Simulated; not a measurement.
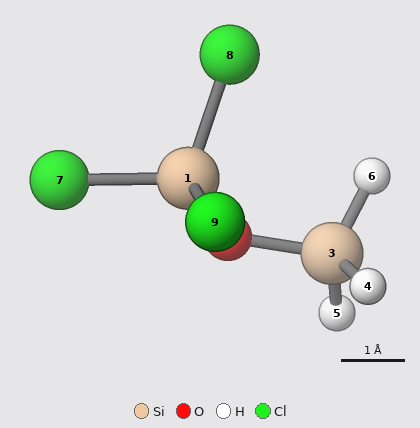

The structure as given in the input (ball-and-stick view, seen at a tilt; atoms are numbered from 1 in the order of the input).

## Run report: Si2H3Cl3O, molecular dynamics (part 1 of 3)

System: Si2H3Cl3O.
Method: RKS PBE0/STO-3G.

It belongs to a series of runs on one base structure; here: dynamics from the start. Figures and captions count atoms from 1; the log counts them from 0 in places.

### Input
```yaml
crystal:
  periodic: [false, false, false]
  atoms:
    - { symbol: Si, position_ang: [-0.017077, -0.044948, 0.025751] }
    - { symbol: O, position_ang: [0.036404, -0.331075, 1.630627] }
    - { symbol: Si, position_ang: [-1.338642, -0.440004, 2.646055] }
    - { symbol: H, position_ang: [-2.23162, -1.465186, 2.15041] }
    - { symbol: H, position_ang: [-0.812793, -0.78801, 3.9438] }
    - { symbol: H, position_ang: [-2.014668, 0.838761, 2.680931] }
    - { symbol: Cl, position_ang: [1.961255, 0.028643, -0.635929] }
    - { symbol: Cl, position_ang: [-0.955978, 1.775851, -0.44551] }
    - { symbol: Cl, position_ang: [-1.027681, -1.554734, -1.031037] }
basis:
  gaussian: { orbitals: STO-3G }
hamiltonian:
  xc: pbe0
md:
  timestep: 0.5
  n_steps: 300
  ensemble: nvt_langevin
  temperature: 1500.0
  initial_velocities: maxwell_boltzmann
  seed: 843657
  friction: 0.05
```

Run as:
```bash
dft run input.yaml --threads 1 --pin off --max-ram 2048MiB --backend cpu --events-out ev --progress --plain --runs-dir out
```

### Output
```
Engine: dft, aarch64-unknown-linux-gnu
Functional definition: PBE0
  parameter a = 0.25
  parameter kappa = 0.804
  parameter beta = 0.06672455060314922
  exchange = (1 - a)*pbe_x(kappa = kappa, mu = beta*pi^2/3) + a*exact_x
  correlation = pbe_c(beta = beta)
680 factors; integrals over basis functions are off by at most 9.0e-6 eV
mean field evaluation 1: about -54779.2203 eV, gradient 3.9e1 eV
mean field evaluation 2: about -54779.2517 eV, gradient 4.4e1 eV
mean field evaluation 4: about -54785.2812 eV, gradient 1.8e0 eV
mean field evaluation 8: about -54785.2965 eV, gradient 2.1e-2 eV
mean field -54785.29647860 eV, -2013.3225107809 hartree, gradient 3.3e-5 eV, S^2 0.000000; 0 other end points of the search recorded, 0 dependent functions left out
the calculation of the forces begins
reference -54785.29649624 eV, -2013.3225114292 hartree; 45, 45 occupied and 8, 8 virtual orbitals, 680 factors
md step     0: t =     0.00 fs  T =  1333.3 K  F+E_penalty+E_count = -54785.29647860 eV  E_kin = 1.551120 eV  (21 SCF iters)
these checks for a lower state are left out or cut short: starts, cluster_reference, orbital_swaps, neighbouring_geometries, increment
680 factors; integrals over basis functions are off by at most 9.1e-6 eV
mean field evaluation 16: about -54785.2694 eV, gradient 6.3e-2 eV
mean field -54785.26946035 eV, -2013.3215178786 hartree, gradient 6.8e-5 eV, S^2 0.000000; 0 other end points of the search recorded, 0 dependent functions left out
the calculation of the forces begins
reference -54785.26947805 eV, -2013.3215185290 hartree; 45, 45 occupied and 8, 8 virtual orbitals, 680 factors
md step     1: t =     0.50 fs  T =  1212.0 K  F+E_penalty+E_count = -54785.26946035 eV  E_kin = 1.409985 eV  (23 SCF iters)
[... from here on the SCF iterations and repeated set-up lines of each step are left out, up to the last step ...]
md step     2: t =     1.00 fs  T =  1074.2 K  F+E_penalty+E_count = -54785.20943818 eV  E_kin = 1.249704 eV  (23 SCF iters)
md step     3: t =     1.50 fs  T =  1114.8 K  F+E_penalty+E_count = -54785.13897679 eV  E_kin = 1.296886 eV  (23 SCF iters)
md step     4: t =     2.00 fs  T =   814.2 K  F+E_penalty+E_count = -54785.07824529 eV  E_kin = 0.947215 eV  (23 SCF iters)
md step     5: t =     2.50 fs  T =   709.5 K  F+E_penalty+E_count = -54785.04440905 eV  E_kin = 0.825405 eV  (23 SCF iters)
md step     6: t =     3.00 fs  T =   616.8 K  F+E_penalty+E_count = -54785.02046720 eV  E_kin = 0.717594 eV  (23 SCF iters)
md step     7: t =     3.50 fs  T =   539.2 K  F+E_penalty+E_count = -54784.99720529 eV  E_kin = 0.627296 eV  (20 SCF iters)
md step     8: t =     4.00 fs  T =   662.1 K  F+E_penalty+E_count = -54784.99428024 eV  E_kin = 0.770271 eV  (23 SCF iters)
md step     9: t =     4.50 fs  T =   692.5 K  F+E_penalty+E_count = -54785.02115525 eV  E_kin = 0.805644 eV  (23 SCF iters)
md step    10: t =     5.00 fs  T =   781.0 K  F+E_penalty+E_count = -54785.06244681 eV  E_kin = 0.908573 eV  (23 SCF iters)
md step    11: t =     5.50 fs  T =   846.4 K  F+E_penalty+E_count = -54785.10635262 eV  E_kin = 0.984632 eV  (23 SCF iters)
md step    12: t =     6.00 fs  T =   856.4 K  F+E_penalty+E_count = -54785.13485304 eV  E_kin = 0.996238 eV  (23 SCF iters)
md step    13: t =     6.50 fs  T =   794.3 K  F+E_penalty+E_count = -54785.14438521 eV  E_kin = 0.924031 eV  (23 SCF iters)
md step    14: t =     7.00 fs  T =   878.0 K  F+E_penalty+E_count = -54785.14236644 eV  E_kin = 1.021438 eV  (23 SCF iters)
md step    15: t =     7.50 fs  T =   838.4 K  F+E_penalty+E_count = -54785.12669967 eV  E_kin = 0.975374 eV  (23 SCF iters)
md step    16: t =     8.00 fs  T =   768.1 K  F+E_penalty+E_count = -54785.09536267 eV  E_kin = 0.893604 eV  (23 SCF iters)
md step    17: t =     8.50 fs  T =   784.6 K  F+E_penalty+E_count = -54785.04479095 eV  E_kin = 0.912788 eV  (22 SCF iters)
md step    18: t =     9.00 fs  T =   618.5 K  F+E_penalty+E_count = -54784.99205004 eV  E_kin = 0.719488 eV  (22 SCF iters)
md step    19: t =     9.50 fs  T =   595.5 K  F+E_penalty+E_count = -54784.96354019 eV  E_kin = 0.692806 eV  (20 SCF iters)
md step    20: t =    10.00 fs  T =   732.8 K  F+E_penalty+E_count = -54784.95210485 eV  E_kin = 0.852514 eV  (23 SCF iters)
md step    21: t =    10.50 fs  T =   897.0 K  F+E_penalty+E_count = -54784.94209168 eV  E_kin = 1.043570 eV  (23 SCF iters)
md step    22: t =    11.00 fs  T =   773.0 K  F+E_penalty+E_count = -54784.92698684 eV  E_kin = 0.899259 eV  (23 SCF iters)
md step    23: t =    11.50 fs  T =   760.1 K  F+E_penalty+E_count = -54784.91189287 eV  E_kin = 0.884222 eV  (23 SCF iters)
md step    24: t =    12.00 fs  T =   767.8 K  F+E_penalty+E_count = -54784.89425817 eV  E_kin = 0.893266 eV  (23 SCF iters)
md step    25: t =    12.50 fs  T =   909.2 K  F+E_penalty+E_count = -54784.87730984 eV  E_kin = 1.057681 eV  (23 SCF iters)
md step    26: t =    13.00 fs  T =  1049.1 K  F+E_penalty+E_count = -54784.85625254 eV  E_kin = 1.220414 eV  (23 SCF iters)
md step    27: t =    13.50 fs  T =  1126.5 K  F+E_penalty+E_count = -54784.82869830 eV  E_kin = 1.310461 eV  (23 SCF iters)
md step    28: t =    14.00 fs  T =  1359.1 K  F+E_penalty+E_count = -54784.80034807 eV  E_kin = 1.581117 eV  (23 SCF iters)
md step    29: t =    14.50 fs  T =  1451.9 K  F+E_penalty+E_count = -54784.76769251 eV  E_kin = 1.689066 eV  (22 SCF iters)
md step    30: t =    15.00 fs  T =  1503.6 K  F+E_penalty+E_count = -54784.74670135 eV  E_kin = 1.749249 eV  (22 SCF iters)
md step    31: t =    15.50 fs  T =  1607.7 K  F+E_penalty+E_count = -54784.75089903 eV  E_kin = 1.870277 eV  (22 SCF iters)
md step    32: t =    16.00 fs  T =  1779.1 K  F+E_penalty+E_count = -54784.77738736 eV  E_kin = 2.069696 eV  (22 SCF iters)
md step    33: t =    16.50 fs  T =  1770.5 K  F+E_penalty+E_count = -54784.82177122 eV  E_kin = 2.059648 eV  (23 SCF iters)
md step    34: t =    17.00 fs  T =  1944.3 K  F+E_penalty+E_count = -54784.85486048 eV  E_kin = 2.261921 eV  (23 SCF iters)
md step    35: t =    17.50 fs  T =  2007.8 K  F+E_penalty+E_count = -54784.86004585 eV  E_kin = 2.335775 eV  (23 SCF iters)
md step    36: t =    18.00 fs  T =  1957.9 K  F+E_penalty+E_count = -54784.84213707 eV  E_kin = 2.277692 eV  (23 SCF iters)
md step    37: t =    18.50 fs  T =  1831.6 K  F+E_penalty+E_count = -54784.80767754 eV  E_kin = 2.130791 eV  (23 SCF iters)
md step    38: t =    19.00 fs  T =  1719.5 K  F+E_penalty+E_count = -54784.77134890 eV  E_kin = 2.000315 eV  (22 SCF iters)
md step    39: t =    19.50 fs  T =  1775.5 K  F+E_penalty+E_count = -54784.75326806 eV  E_kin = 2.065510 eV  (22 SCF iters)
md step    40: t =    20.00 fs  T =  1565.3 K  F+E_penalty+E_count = -54784.74994179 eV  E_kin = 1.821014 eV  (23 SCF iters)
md step    41: t =    20.50 fs  T =  1369.6 K  F+E_penalty+E_count = -54784.74161015 eV  E_kin = 1.593313 eV  (23 SCF iters)
md step    42: t =    21.00 fs  T =  1226.6 K  F+E_penalty+E_count = -54784.74296320 eV  E_kin = 1.426978 eV  (23 SCF iters)
md step    43: t =    21.50 fs  T =  1473.7 K  F+E_penalty+E_count = -54784.76262874 eV  E_kin = 1.714368 eV  (23 SCF iters)
md step    44: t =    22.00 fs  T =  1726.6 K  F+E_penalty+E_count = -54784.78260195 eV  E_kin = 2.008673 eV  (23 SCF iters)
md step    45: t =    22.50 fs  T =  1672.7 K  F+E_penalty+E_count = -54784.80155385 eV  E_kin = 1.945951 eV  (23 SCF iters)
md step    46: t =    23.00 fs  T =  1599.4 K  F+E_penalty+E_count = -54784.80991119 eV  E_kin = 1.860643 eV  (23 SCF iters)
md step    47: t =    23.50 fs  T =  1657.3 K  F+E_penalty+E_count = -54784.80806773 eV  E_kin = 1.928035 eV  (23 SCF iters)
md step    48: t =    24.00 fs  T =  1412.7 K  F+E_penalty+E_count = -54784.80215179 eV  E_kin = 1.643452 eV  (23 SCF iters)
md step    49: t =    24.50 fs  T =  1367.7 K  F+E_penalty+E_count = -54784.79430369 eV  E_kin = 1.591119 eV  (23 SCF iters)
md step    50: t =    25.00 fs  T =  1307.8 K  F+E_penalty+E_count = -54784.78094946 eV  E_kin = 1.521434 eV  (23 SCF iters)
md step    51: t =    25.50 fs  T =  1217.7 K  F+E_penalty+E_count = -54784.75379199 eV  E_kin = 1.416657 eV  (23 SCF iters)
md step    52: t =    26.00 fs  T =  1270.4 K  F+E_penalty+E_count = -54784.70788542 eV  E_kin = 1.477948 eV  (23 SCF iters)
md step    53: t =    26.50 fs  T =  1215.2 K  F+E_penalty+E_count = -54784.65186764 eV  E_kin = 1.413747 eV  (23 SCF iters)
md step    54: t =    27.00 fs  T =  1331.4 K  F+E_penalty+E_count = -54784.58766745 eV  E_kin = 1.548851 eV  (22 SCF iters)
md step    55: t =    27.50 fs  T =  1326.4 K  F+E_penalty+E_count = -54784.50420714 eV  E_kin = 1.543019 eV  (22 SCF iters)
md step    56: t =    28.00 fs  T =  1371.4 K  F+E_penalty+E_count = -54784.41451819 eV  E_kin = 1.595389 eV  (23 SCF iters)
md step    57: t =    28.50 fs  T =  1329.1 K  F+E_penalty+E_count = -54784.32107929 eV  E_kin = 1.546206 eV  (23 SCF iters)
md step    58: t =    29.00 fs  T =  1437.5 K  F+E_penalty+E_count = -54784.20813630 eV  E_kin = 1.672317 eV  (23 SCF iters)
md step    59: t =    29.50 fs  T =  1200.2 K  F+E_penalty+E_count = -54784.09077692 eV  E_kin = 1.396219 eV  (23 SCF iters)
md step    60: t =    30.00 fs  T =  1059.2 K  F+E_penalty+E_count = -54784.00664187 eV  E_kin = 1.232167 eV  (23 SCF iters)
md step    61: t =    30.50 fs  T =   926.3 K  F+E_penalty+E_count = -54783.95610809 eV  E_kin = 1.077605 eV  (23 SCF iters)
md step    62: t =    31.00 fs  T =   979.6 K  F+E_penalty+E_count = -54783.91944879 eV  E_kin = 1.139655 eV  (23 SCF iters)
md step    63: t =    31.50 fs  T =   981.2 K  F+E_penalty+E_count = -54783.89232780 eV  E_kin = 1.141509 eV  (23 SCF iters)
md step    64: t =    32.00 fs  T =  1072.2 K  F+E_penalty+E_count = -54783.87794891 eV  E_kin = 1.247376 eV  (23 SCF iters)
md step    65: t =    32.50 fs  T =   997.3 K  F+E_penalty+E_count = -54783.86488721 eV  E_kin = 1.160199 eV  (23 SCF iters)
md step    66: t =    33.00 fs  T =   949.3 K  F+E_penalty+E_count = -54783.85751109 eV  E_kin = 1.104342 eV  (23 SCF iters)
md step    67: t =    33.50 fs  T =  1027.3 K  F+E_penalty+E_count = -54783.86055504 eV  E_kin = 1.195090 eV  (23 SCF iters)
md step    68: t =    34.00 fs  T =  1130.6 K  F+E_penalty+E_count = -54783.86111726 eV  E_kin = 1.315293 eV  (23 SCF iters)
md step    69: t =    34.50 fs  T =  1317.4 K  F+E_penalty+E_count = -54783.85539486 eV  E_kin = 1.532544 eV  (23 SCF iters)
md step    70: t =    35.00 fs  T =  1323.1 K  F+E_penalty+E_count = -54783.84119761 eV  E_kin = 1.539227 eV  (23 SCF iters)
md step    71: t =    35.50 fs  T =  1454.4 K  F+E_penalty+E_count = -54783.82466995 eV  E_kin = 1.691923 eV  (23 SCF iters)
md step    72: t =    36.00 fs  T =  1410.1 K  F+E_penalty+E_count = -54783.80874460 eV  E_kin = 1.640399 eV  (23 SCF iters)
md step    73: t =    36.50 fs  T =  1279.3 K  F+E_penalty+E_count = -54783.80450332 eV  E_kin = 1.488258 eV  (23 SCF iters)
md step    74: t =    37.00 fs  T =  1324.0 K  F+E_penalty+E_count = -54783.82024687 eV  E_kin = 1.540204 eV  (26 SCF iters)
md step    75: t =    37.50 fs  T =  1215.8 K  F+E_penalty+E_count = -54783.86299467 eV  E_kin = 1.414413 eV  (26 SCF iters)
md step    76: t =    38.00 fs  T =  1250.4 K  F+E_penalty+E_count = -54783.93900840 eV  E_kin = 1.454613 eV  (26 SCF iters)
md step    77: t =    38.50 fs  T =  1471.1 K  F+E_penalty+E_count = -54784.02394420 eV  E_kin = 1.711367 eV  (26 SCF iters)
md step    78: t =    39.00 fs  T =  1470.4 K  F+E_penalty+E_count = -54784.09819065 eV  E_kin = 1.710621 eV  (23 SCF iters)
md step    79: t =    39.50 fs  T =  1500.7 K  F+E_penalty+E_count = -54784.13748130 eV  E_kin = 1.745812 eV  (26 SCF iters)
md step    80: t =    40.00 fs  T =  1563.6 K  F+E_penalty+E_count = -54784.11010707 eV  E_kin = 1.818999 eV  (25 SCF iters)
md step    81: t =    40.50 fs  T =  1595.1 K  F+E_penalty+E_count = -54784.00762599 eV  E_kin = 1.855695 eV  (26 SCF iters)
md step    82: t =    41.00 fs  T =  1732.6 K  F+E_penalty+E_count = -54783.84359611 eV  E_kin = 2.015571 eV  (26 SCF iters)
md step    83: t =    41.50 fs  T =  1511.3 K  F+E_penalty+E_count = -54783.66844924 eV  E_kin = 1.758147 eV  (26 SCF iters)
md step    84: t =    42.00 fs  T =  1546.2 K  F+E_penalty+E_count = -54783.55984768 eV  E_kin = 1.798735 eV  (26 SCF iters)
md step    85: t =    42.50 fs  T =  1407.5 K  F+E_penalty+E_count = -54783.53172379 eV  E_kin = 1.637362 eV  (26 SCF iters)
md step    86: t =    43.00 fs  T =  1435.8 K  F+E_penalty+E_count = -54783.59128594 eV  E_kin = 1.670376 eV  (26 SCF iters)
md step    87: t =    43.50 fs  T =  1500.6 K  F+E_penalty+E_count = -54783.70442191 eV  E_kin = 1.745727 eV  (26 SCF iters)
md step    88: t =    44.00 fs  T =  1786.2 K  F+E_penalty+E_count = -54783.81299275 eV  E_kin = 2.077962 eV  (26 SCF iters)
md step    89: t =    44.50 fs  T =  1575.0 K  F+E_penalty+E_count = -54783.87749540 eV  E_kin = 1.832310 eV  (26 SCF iters)
md step    90: t =    45.00 fs  T =  1518.4 K  F+E_penalty+E_count = -54783.88858995 eV  E_kin = 1.766465 eV  (26 SCF iters)
md step    91: t =    45.50 fs  T =  1671.8 K  F+E_penalty+E_count = -54783.86737109 eV  E_kin = 1.944830 eV  (26 SCF iters)
md step    92: t =    46.00 fs  T =  1445.0 K  F+E_penalty+E_count = -54783.81504151 eV  E_kin = 1.680988 eV  (26 SCF iters)
md step    93: t =    46.50 fs  T =  1282.7 K  F+E_penalty+E_count = -54783.72556997 eV  E_kin = 1.492208 eV  (26 SCF iters)
md step    94: t =    47.00 fs  T =  1170.6 K  F+E_penalty+E_count = -54783.64525354 eV  E_kin = 1.361852 eV  (26 SCF iters)
md step    95: t =    47.50 fs  T =  1096.4 K  F+E_penalty+E_count = -54783.61145366 eV  E_kin = 1.275429 eV  (26 SCF iters)
md step    96: t =    48.00 fs  T =  1199.2 K  F+E_penalty+E_count = -54783.59459064 eV  E_kin = 1.395044 eV  (23 SCF iters)
md step    97: t =    48.50 fs  T =  1102.2 K  F+E_penalty+E_count = -54783.59238285 eV  E_kin = 1.282291 eV  (26 SCF iters)
md step    98: t =    49.00 fs  T =  1158.7 K  F+E_penalty+E_count = -54783.60680834 eV  E_kin = 1.348010 eV  (26 SCF iters)
md step    99: t =    49.50 fs  T =  1025.5 K  F+E_penalty+E_count = -54783.61953205 eV  E_kin = 1.193046 eV  (26 SCF iters)
md step   100: t =    50.00 fs  T =  1214.0 K  F+E_penalty+E_count = -54783.62915191 eV  E_kin = 1.412295 eV  (26 SCF iters)
md step   101: t =    50.50 fs  T =  1248.5 K  F+E_penalty+E_count = -54783.64566047 eV  E_kin = 1.452443 eV  (26 SCF iters)
md step   102: t =    51.00 fs  T =  1135.2 K  F+E_penalty+E_count = -54783.67931084 eV  E_kin = 1.320567 eV  (26 SCF iters)
md step   103: t =    51.50 fs  T =  1297.1 K  F+E_penalty+E_count = -54783.76037326 eV  E_kin = 1.508922 eV  (26 SCF iters)
md step   104: t =    52.00 fs  T =  1311.1 K  F+E_penalty+E_count = -54783.88662129 eV  E_kin = 1.525282 eV  (26 SCF iters)
md step   105: t =    52.50 fs  T =  1394.2 K  F+E_penalty+E_count = -54784.01093197 eV  E_kin = 1.621974 eV  (26 SCF iters)
md step   106: t =    53.00 fs  T =  1593.3 K  F+E_penalty+E_count = -54784.11340716 eV  E_kin = 1.853580 eV  (26 SCF iters)
md step   107: t =    53.50 fs  T =  1751.6 K  F+E_penalty+E_count = -54784.15248065 eV  E_kin = 2.037709 eV  (26 SCF iters)
md step   108: t =    54.00 fs  T =  1665.8 K  F+E_penalty+E_count = -54784.09141342 eV  E_kin = 1.937918 eV  (26 SCF iters)
md step   109: t =    54.50 fs  T =  1610.2 K  F+E_penalty+E_count = -54783.92918597 eV  E_kin = 1.873246 eV  (26 SCF iters)
md step   110: t =    55.00 fs  T =  1251.7 K  F+E_penalty+E_count = -54783.72691423 eV  E_kin = 1.456095 eV  (26 SCF iters)
md step   111: t =    55.50 fs  T =  1198.7 K  F+E_penalty+E_count = -54783.56659725 eV  E_kin = 1.394533 eV  (26 SCF iters)
md step   112: t =    56.00 fs  T =  1160.0 K  F+E_penalty+E_count = -54783.48906213 eV  E_kin = 1.349421 eV  (26 SCF iters)
md step   113: t =    56.50 fs  T =  1345.1 K  F+E_penalty+E_count = -54783.51827404 eV  E_kin = 1.564765 eV  (26 SCF iters)
md step   114: t =    57.00 fs  T =  1313.9 K  F+E_penalty+E_count = -54783.62881325 eV  E_kin = 1.528475 eV  (23 SCF iters)
md step   115: t =    57.50 fs  T =  1510.3 K  F+E_penalty+E_count = -54783.75255056 eV  E_kin = 1.756961 eV  (26 SCF iters)
md step   116: t =    58.00 fs  T =  1664.2 K  F+E_penalty+E_count = -54783.84131085 eV  E_kin = 1.936030 eV  (26 SCF iters)
md step   117: t =    58.50 fs  T =  1696.0 K  F+E_penalty+E_count = -54783.88643420 eV  E_kin = 1.973037 eV  (26 SCF iters)
md step   118: t =    59.00 fs  T =  1710.5 K  F+E_penalty+E_count = -54783.87299524 eV  E_kin = 1.989843 eV  (26 SCF iters)
md step   119: t =    59.50 fs  T =  1423.6 K  F+E_penalty+E_count = -54783.80252076 eV  E_kin = 1.656168 eV  (23 SCF iters)
md step   120: t =    60.00 fs  T =  1024.4 K  F+E_penalty+E_count = -54783.70752329 eV  E_kin = 1.191776 eV  (23 SCF iters)
md step   121: t =    60.50 fs  T =   899.6 K  F+E_penalty+E_count = -54783.61142233 eV  E_kin = 1.046556 eV  (22 SCF iters)
md step   122: t =    61.00 fs  T =   855.7 K  F+E_penalty+E_count = -54783.53277997 eV  E_kin = 0.995505 eV  (22 SCF iters)
md step   123: t =    61.50 fs  T =   757.1 K  F+E_penalty+E_count = -54783.48822631 eV  E_kin = 0.880742 eV  (23 SCF iters)
md step   124: t =    62.00 fs  T =   650.1 K  F+E_penalty+E_count = -54783.46955021 eV  E_kin = 0.756239 eV  (23 SCF iters)
md step   125: t =    62.50 fs  T =   774.3 K  F+E_penalty+E_count = -54783.48117779 eV  E_kin = 0.900788 eV  (23 SCF iters)
md step   126: t =    63.00 fs  T =   933.7 K  F+E_penalty+E_count = -54783.55561906 eV  E_kin = 1.086195 eV  (23 SCF iters)
md step   127: t =    63.50 fs  T =   979.5 K  F+E_penalty+E_count = -54783.66705629 eV  E_kin = 1.139490 eV  (23 SCF iters)
md step   128: t =    64.00 fs  T =  1214.2 K  F+E_penalty+E_count = -54783.78154652 eV  E_kin = 1.412527 eV  (23 SCF iters)
md step   129: t =    64.50 fs  T =  1446.8 K  F+E_penalty+E_count = -54783.90453599 eV  E_kin = 1.683109 eV  (23 SCF iters)
md step   130: t =    65.00 fs  T =  1651.0 K  F+E_penalty+E_count = -54784.01623053 eV  E_kin = 1.920729 eV  (23 SCF iters)
md step   131: t =    65.50 fs  T =  1693.3 K  F+E_penalty+E_count = -54784.06928350 eV  E_kin = 1.969893 eV  (23 SCF iters)
md step   132: t =    66.00 fs  T =  1718.7 K  F+E_penalty+E_count = -54784.03672001 eV  E_kin = 1.999437 eV  (23 SCF iters)
md step   133: t =    66.50 fs  T =  1506.4 K  F+E_penalty+E_count = -54783.92411016 eV  E_kin = 1.752438 eV  (23 SCF iters)
md step   134: t =    67.00 fs  T =  1274.8 K  F+E_penalty+E_count = -54783.74284356 eV  E_kin = 1.483012 eV  (22 SCF iters)
md step   135: t =    67.50 fs  T =  1262.6 K  F+E_penalty+E_count = -54783.55697304 eV  E_kin = 1.468780 eV  (23 SCF iters)
md step   136: t =    68.00 fs  T =  1100.1 K  F+E_penalty+E_count = -54783.43242381 eV  E_kin = 1.279798 eV  (23 SCF iters)
md step   137: t =    68.50 fs  T =  1077.3 K  F+E_penalty+E_count = -54783.39600131 eV  E_kin = 1.253233 eV  (23 SCF iters)
md step   138: t =    69.00 fs  T =  1110.5 K  F+E_penalty+E_count = -54783.44853129 eV  E_kin = 1.291932 eV  (23 SCF iters)
md step   139: t =    69.50 fs  T =  1234.9 K  F+E_penalty+E_count = -54783.53399045 eV  E_kin = 1.436639 eV  (23 SCF iters)
md step   140: t =    70.00 fs  T =  1279.3 K  F+E_penalty+E_count = -54783.60016035 eV  E_kin = 1.488206 eV  (23 SCF iters)
md step   141: t =    70.50 fs  T =  1278.0 K  F+E_penalty+E_count = -54783.61749130 eV  E_kin = 1.486709 eV  (23 SCF iters)
md step   142: t =    71.00 fs  T =  1250.5 K  F+E_penalty+E_count = -54783.58270925 eV  E_kin = 1.454746 eV  (23 SCF iters)
md step   143: t =    71.50 fs  T =  1299.6 K  F+E_penalty+E_count = -54783.51453013 eV  E_kin = 1.511876 eV  (23 SCF iters)
md step   144: t =    72.00 fs  T =  1149.7 K  F+E_penalty+E_count = -54783.42493593 eV  E_kin = 1.337483 eV  (23 SCF iters)
md step   145: t =    72.50 fs  T =  1066.6 K  F+E_penalty+E_count = -54783.33987123 eV  E_kin = 1.240783 eV  (23 SCF iters)
md step   146: t =    73.00 fs  T =   951.5 K  F+E_penalty+E_count = -54783.30085085 eV  E_kin = 1.106925 eV  (23 SCF iters)
md step   147: t =    73.50 fs  T =   871.9 K  F+E_penalty+E_count = -54783.32400280 eV  E_kin = 1.014275 eV  (23 SCF iters)
md step   148: t =    74.00 fs  T =   932.0 K  F+E_penalty+E_count = -54783.39609749 eV  E_kin = 1.084189 eV  (23 SCF iters)
md step   149: t =    74.50 fs  T =   952.0 K  F+E_penalty+E_count = -54783.49380815 eV  E_kin = 1.107542 eV  (23 SCF iters)
```

Cost: the PBE0/STO-3G dynamics run behind this (9 atoms in its input) took 16 min (wall time) on one thread of Arm Neoverse V1, with a peak memory of 0.13 GiB. The host was shared with other jobs. The program was a development build.
